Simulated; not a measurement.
**Geometry relaxation, with input and output: AlH4OF**

System: AlH4OF.
Method: RKS PBE-D4/cc-pVDZ.

It belongs to a series of runs on one base structure; here: end point B relaxed. Figures and captions count atoms from 1; the log counts them from 0 in places.

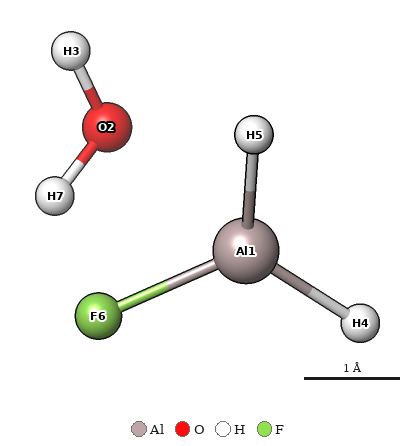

**Figure 1.** The starting structure (ball-and-stick view, seen at a tilt; atoms are numbered from 1 in the order of the input). Sticks mark near contacts. Bond lengths as drawn: Al–F 1.71 Å, Al–H 1.60 Å and H–O 0.98 to 1.00 Å.

## Input file
```yaml
crystal:
  periodic: [false, false, false]
  atoms:
    - { symbol: Al, position_ang: [0.048765, 0.415395, -0.484255] }
    - { symbol: O, position_ang: [-0.004961, -0.003988, 2.445116] }
    - { symbol: H, position_ang: [-0.952678, -0.141089, 2.646919] }
    - { symbol: H, position_ang: [1.474535, -0.142419, -0.932729] }
    - { symbol: H, position_ang: [-1.394404, -0.150773, -0.872073] }
    - { symbol: F, position_ang: [0.040427, 1.913454, 0.335169] }
    - { symbol: H, position_ang: [0.027316, 0.967919, 2.232652] }
basis:
  gaussian: { orbitals: cc-pVDZ }
hamiltonian:
  xc: pbe
  dispersion: d4
relax:
  f_tol: 0.03
  max_steps: 50
```

Launch command:
```bash
dft run input.yaml --threads 1 --pin off --max-ram 2048MiB --backend cpu --events-out ev --progress --plain --runs-dir out
```

## Output
```
The last accepted step is kept in [file] (removed where the run ends without a failure and the disk answers)
Engine: dft, aarch64-unknown-linux-gnu
Functional definition: PBE
  parameter kappa = 0.804
  parameter beta = 0.06672455060314922
  exchange = pbe_x(kappa = kappa, mu = beta*pi^2/3)
  correlation = pbe_c(beta = beta)
756 factors; their error is unknown
mean field evaluation 1: about -11412.7822 eV, gradient 6.0e1 eV
mean field evaluation 2: about -11380.7335 eV, gradient 1.4e2 eV
mean field evaluation 4: about -11418.7657 eV, gradient 1.1e1 eV
mean field evaluation 8: about -11418.8968 eV, gradient 8.9e-2 eV
mean field -11418.89685142 eV, -419.6367192833 hartree, gradient 3.8e-5 eV, S^2 0.000000; 0 other end points of the search recorded, 0 dependent functions left out
the calculation of the forces begins
reference -11418.89689309 eV, -419.6367208147 hartree; 17, 17 occupied and 49, 49 virtual orbitals, 756 factors
relax step   1: F+E_penalty+E_count = -11418.96889239 eV  Δ(F+E_penalty+E_count) = +0.000e0 eV  max|allowed force component| = 6.996e-1 eV/Å  Δτ_max = 0.0000 Å  (24 SCF iters, accepted)
these checks for a lower state are left out or cut short: starts, cluster_reference, orbital_swaps, neighbouring_geometries, increment
756 factors; their error is unknown
mean field evaluation 16: about -11418.8077 eV, gradient 9.4e0 eV
mean field -11419.08167967 eV, -419.6435115963 hartree, gradient 1.1e-5 eV, S^2 0.000000; 0 other end points of the search recorded, 0 dependent functions left out
the calculation of the forces begins
reference -11419.08172180 eV, -419.6435131447 hartree; 17, 17 occupied and 49, 49 virtual orbitals, 756 factors
relax step   2: F+E_penalty+E_count = -11419.15630385 eV  Δ(F+E_penalty+E_count) = -1.874e-1 eV  max|allowed force component| = 9.196e-1 eV/Å  Δτ_max = 0.1950 Å  (31 SCF iters, accepted)
these checks for a lower state are left out or cut short: starts, cluster_reference, orbital_swaps, neighbouring_geometries, increment
756 factors; their error is unknown
mean field -11419.30729689 eV, -419.6518028764 hartree, gradient 2.3e-5 eV, S^2 0.000000; 0 other end points of the search recorded, 0 dependent functions left out
the calculation of the forces begins
reference -11419.30733888 eV, -419.6518044193 hartree; 17, 17 occupied and 49, 49 virtual orbitals, 756 factors
relax step   3: F+E_penalty+E_count = -11419.38456295 eV  Δ(F+E_penalty+E_count) = -2.283e-1 eV  max|allowed force component| = 1.198e0 eV/Å  Δτ_max = 0.1955 Å  (27 SCF iters, accepted)
these checks for a lower state are left out or cut short: starts, cluster_reference, orbital_swaps, neighbouring_geometries, increment
756 factors; their error is unknown
mean field evaluation 32: about -11419.4881 eV, gradient 1.6e-1 eV
mean field -11419.44480839 eV, -419.6568563306 hartree, gradient 1.2e-5 eV, S^2 0.000000; 0 other end points of the search recorded, 0 dependent functions left out
the calculation of the forces begins
reference -11419.44485010 eV, -419.6568578633 hartree; 17, 17 occupied and 49, 49 virtual orbitals, 756 factors
relax step   4: F+E_penalty+E_count = -11419.52460249 eV  Δ(F+E_penalty+E_count) = -1.400e-1 eV  max|allowed force component| = 7.044e-1 eV/Å  Δτ_max = 0.1907 Å  (27 SCF iters, accepted)
these checks for a lower state are left out or cut short: starts, cluster_reference, orbital_swaps, neighbouring_geometries, increment
756 factors; their error is unknown
mean field -11419.48149050 eV, -419.6582043734 hartree, gradient 2.1e-5 eV, S^2 0.000000; 0 other end points of the search recorded, 0 dependent functions left out
the calculation of the forces begins
reference -11419.48153228 eV, -419.6582059086 hartree; 17, 17 occupied and 49, 49 virtual orbitals, 756 factors
relax step   5: F+E_penalty+E_count = -11419.56118083 eV  Δ(F+E_penalty+E_count) = -3.658e-2 eV  max|allowed force component| = 3.097e-1 eV/Å  Δτ_max = 0.0626 Å  (26 SCF iters, accepted)
these checks for a lower state are left out or cut short: starts, cluster_reference, orbital_swaps, neighbouring_geometries, increment
756 factors; their error is unknown
mean field -11419.48916271 eV, -419.6584863219 hartree, gradient 2.3e-5 eV, S^2 0.000000; 0 other end points of the search recorded, 0 dependent functions left out
the calculation of the forces begins
reference -11419.48920451 eV, -419.6584878581 hartree; 17, 17 occupied and 49, 49 virtual orbitals, 756 factors
relax step   6: F+E_penalty+E_count = -11419.56876248 eV  Δ(F+E_penalty+E_count) = -7.582e-3 eV  max|allowed force component| = 1.311e-1 eV/Å  Δτ_max = 0.0486 Å  (25 SCF iters, accepted)
these checks for a lower state are left out or cut short: starts, cluster_reference, orbital_swaps, neighbouring_geometries, increment
756 factors; their error is unknown
mean field -11419.49065756 eV, -419.6585412564 hartree, gradient 2.2e-5 eV, S^2 0.000000; 0 other end points of the search recorded, 0 dependent functions left out
the calculation of the forces begins
reference -11419.49069940 eV, -419.6585427940 hartree; 17, 17 occupied and 49, 49 virtual orbitals, 756 factors
relax step   7: F+E_penalty+E_count = -11419.57025777 eV  Δ(F+E_penalty+E_count) = -1.495e-3 eV  max|allowed force component| = 7.657e-2 eV/Å  Δτ_max = 0.0216 Å  (25 SCF iters, accepted)
these checks for a lower state are left out or cut short: starts, cluster_reference, orbital_swaps, neighbouring_geometries, increment
756 factors; their error is unknown
mean field evaluation 64: about -11419.4915 eV, gradient 2.1e-5 eV
mean field -11419.49146248 eV, -419.6585708369 hartree, gradient 2.1e-5 eV, S^2 0.000000; 0 other end points of the search recorded, 0 dependent functions left out
the calculation of the forces begins
reference -11419.49150435 eV, -419.6585723756 hartree; 17, 17 occupied and 49, 49 virtual orbitals, 756 factors
relax step   8: F+E_penalty+E_count = -11419.57116434 eV  Δ(F+E_penalty+E_count) = -9.066e-4 eV  max|allowed force component| = 2.739e-2 eV/Å  Δτ_max = 0.0243 Å  (26 SCF iters, accepted)
```

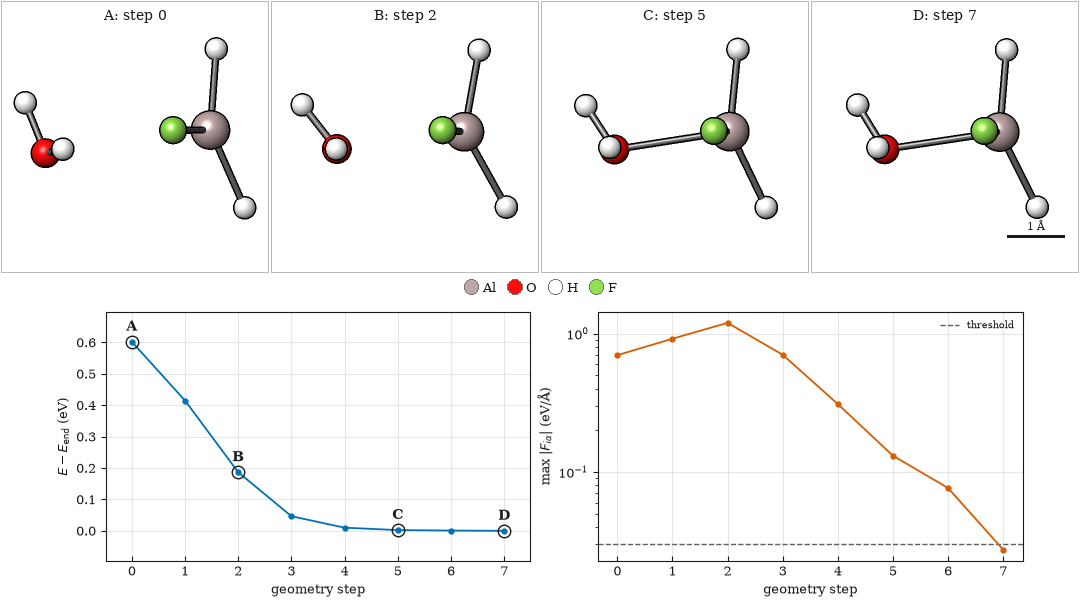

**Figure 2.** Frames of the relaxation (ball-and-stick view, seen at a tilt) above the curves, on which the letters mark them (the first geometry is step 0 here and step 1 in the log).

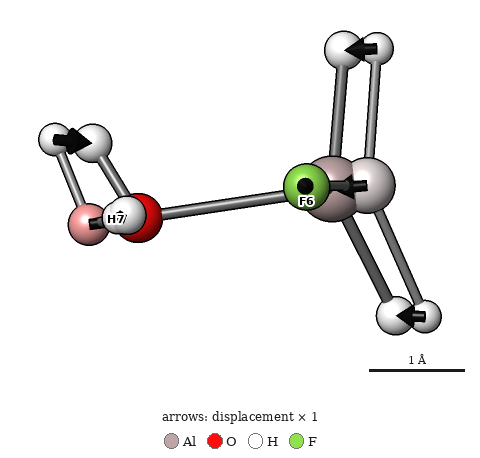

**Figure 3.** Start (faint) and end (solid) with the displacements as black arrows, at true length (ball-and-stick view, seen at a tilt). The two geometries are laid on each other by the best rigid fit. The largest move after the best rigid fit is that of O2, 0.52 Å. Largest moves by element: O 0.52 Å, H 0.43 Å, Al 0.37 Å, F 0.16 Å. Among the contacts that change: Al1–O2 2.960 → 2.069 Å, Al1–F6 1.708 → 1.746 Å, Al1–H5 1.598 → 1.609 Å, O2–H7 0.995 → 0.990 Å. New bonds form: Al1–O2 (2.96 → 2.07 Å). Among the angles that change: H4–Al1–H5 128.0° → 125.1°, H3–O2–H7 102.3° → 105.0°. After 7 geometry steps the energy has fallen by 0.602 eV. The largest force component goes from 0.7 to 0.027 eV/Å. (Atoms are counted from 1 in the order of the input.)

```
756 factors; their error is unknown
mean field -11419.49146248 eV, -419.6585708369 hartree, gradient 2.1e-5 eV, S^2 0.000000; 1 other end points of the search recorded, 0 dependent functions left out
the calculation of the forces begins
reference -11419.49150435 eV, -419.6585723756 hartree; 17, 17 occupied and 49, 49 virtual orbitals, 756 factors
Total energy: -11419.57120621 eV, -419.6615013647 hartree
Atom 0 at     0.028203     0.385035    -0.115225 Å, force    -0.020882     0.015858     0.001187 eV/Å
Atom 1 at     0.006746     0.046697     1.926053 Å, force     0.017172    -0.027394     0.013065 eV/Å
Atom 2 at    -0.861927    -0.277895     2.244395 Å, force     0.006661     0.024922    -0.008603 eV/Å
Atom 3 at     1.415373    -0.218578    -0.634878 Å, force     0.003809     0.004254    -0.001949 eV/Å
Atom 4 at    -1.428547    -0.162357    -0.523600 Å, force     0.001497    -0.007020    -0.002287 eV/Å
Atom 5 at     0.063844     2.072589     0.330933 Å, force     0.012048    -0.008917    -0.006703 eV/Å
Atom 6 at     0.015309     1.013008     2.143122 Å, force    -0.020305    -0.001703     0.005289 eV/Å
Dipole moment:    -0.277887    -0.244833     0.680100 e Å
```

## Trajectory as extended XYZ (Å, eV, eV/Å), 8 frames, from step=1 to step=8
```
7
Properties=species:S:1:pos:R:3:forces:R:3 step=1 energy=-11418.96889
Al    0.0488    0.4154   -0.4843   -0.0004  -0.5609   0.3538
O    -0.0050   -0.0040    2.4451    0.0572   0.5053  -0.6996
H    -0.9527   -0.1411    2.6469   -0.0188   0.0175  -0.0133
H     1.4745   -0.1424   -0.9327   -0.0049   0.0086  -0.0017
H    -1.3944   -0.1508   -0.8721   -0.0034  -0.0002   0.0067
F     0.0404    1.9135    0.3352   -0.0015   0.4676   0.2441
H     0.0273    0.9679    2.2327   -0.0281  -0.4381   0.1101
7
Properties=species:S:1:pos:R:3:forces:R:3 step=2 energy=-11419.15630
Al    0.0486    0.3752   -0.3587   -0.1081  -0.2824   0.4283
O    -0.0189   -0.0165    2.2510   -0.6986   0.9196  -0.2776
H    -0.9322   -0.1361    2.6322    0.6366  -0.1269  -0.3958
H     1.4645   -0.1441   -0.8953   -0.0182  -0.0354   0.1343
H    -1.3889   -0.1530   -0.8323    0.0197  -0.0372   0.0973
F     0.0402    1.9450    0.3454    0.0311   0.3141   0.1409
H     0.0257    0.9879    2.2284    0.1376  -0.7518  -0.1273
7
Properties=species:S:1:pos:R:3:forces:R:3 step=3 energy=-11419.38456
Al    0.0333    0.3535   -0.2032   -0.1324  -0.0717   0.2840
O    -0.0219   -0.0120    2.0556   -0.9429   1.1983   0.3031
H    -0.8979   -0.1600    2.5272    0.8239  -0.2447  -0.7304
H     1.4383   -0.1589   -0.7907   -0.0366  -0.0524   0.2217
H    -1.3916   -0.1588   -0.7427    0.0064  -0.0416   0.1552
F     0.0434    1.9997    0.3525    0.0288   0.1030   0.1114
H     0.0354    0.9951    2.1721    0.2528  -0.8908  -0.3451
7
Properties=species:S:1:pos:R:3:forces:R:3 step=4 energy=-11419.52460
Al    0.0078    0.3477   -0.0816    0.0712   0.1140  -0.6110
O    -0.0031    0.0250    1.9102   -0.3884   0.1297   0.7044
H    -0.8615   -0.1913    2.3426    0.1156  -0.3364  -0.2551
H     1.4106   -0.1836   -0.6613   -0.0518  -0.0354   0.1487
H    -1.4105   -0.1707   -0.6348   -0.0350  -0.0263   0.1483
F     0.0444    2.0332    0.3878   -0.0110   0.0624   0.0410
H     0.0513    0.9982    2.1080    0.2994   0.0921  -0.1763
7
Properties=species:S:1:pos:R:3:forces:R:3 step=5 energy=-11419.56118
Al    0.0136    0.3782   -0.1299    0.0017  -0.0275   0.0600
O     0.0026    0.0301    1.9108   -0.2216   0.1900   0.3097
H    -0.8575   -0.2347    2.3079    0.1119  -0.1354  -0.1798
H     1.4241   -0.2053   -0.6233   -0.0588   0.0211  -0.0098
H    -1.4339   -0.1694   -0.5768    0.0382   0.0323   0.0036
F     0.0528    2.0534    0.3760   -0.0050   0.0194  -0.0683
H     0.0372    1.0062    2.1062    0.1336  -0.0998  -0.1153
7
Properties=species:S:1:pos:R:3:forces:R:3 step=6 energy=-11419.56876
Al    0.0193    0.3827   -0.1180    0.0115   0.0326   0.0064
O     0.0109    0.0346    1.9268   -0.1083   0.1311   0.0483
H    -0.8536   -0.2727    2.2780    0.0786   0.0034  -0.0783
H     1.4172   -0.2131   -0.6182   -0.0099  -0.0021  -0.0188
H    -1.4344   -0.1563   -0.5482    0.0114   0.0044   0.0101
F     0.0630    2.0718    0.3406   -0.0133  -0.0995   0.0128
H     0.0166    1.0116    2.1099    0.0300  -0.0700   0.0195
7
Properties=species:S:1:pos:R:3:forces:R:3 step=7 energy=-11419.57026
Al    0.0213    0.3832   -0.1179    0.0180   0.0488   0.0162
O     0.0108    0.0429    1.9285   -0.0766   0.0714   0.0260
H    -0.8522   -0.2809    2.2664    0.0525   0.0132  -0.0459
H     1.4148   -0.2161   -0.6260   -0.0068  -0.0069  -0.0111
H    -1.4338   -0.1579   -0.5430    0.0124   0.0032   0.0175
F     0.0688    2.0725    0.3329   -0.0173  -0.0726   0.0016
H     0.0093    1.0149    2.1299    0.0179  -0.0570  -0.0042
7
Properties=species:S:1:pos:R:3:forces:R:3 step=8 energy=-11419.57116
Al    0.0282    0.3850   -0.1152   -0.0209   0.0159   0.0012
O     0.0067    0.0467    1.9261    0.0172  -0.0274   0.0131
H    -0.8619   -0.2779    2.2444    0.0067   0.0249  -0.0086
H     1.4154   -0.2186   -0.6349    0.0038   0.0043  -0.0019
H    -1.4285   -0.1624   -0.5236    0.0015  -0.0070  -0.0023
F     0.0638    2.0726    0.3309    0.0120  -0.0089  -0.0067
H     0.0153    1.0130    2.1431   -0.0203  -0.0017   0.0053
```

## Summary

- outcome: converged
- total energy: −11419.5712 eV
- mean-field energy: −11419.4915 eV
- largest force (length of the vector) at the end: 0.035 eV/Å
- hardware: 1 thread of Arm Neoverse V2, 24 GiB of memory available, shared host
- wall time: 11 s
- peak memory: 0.13 GiB
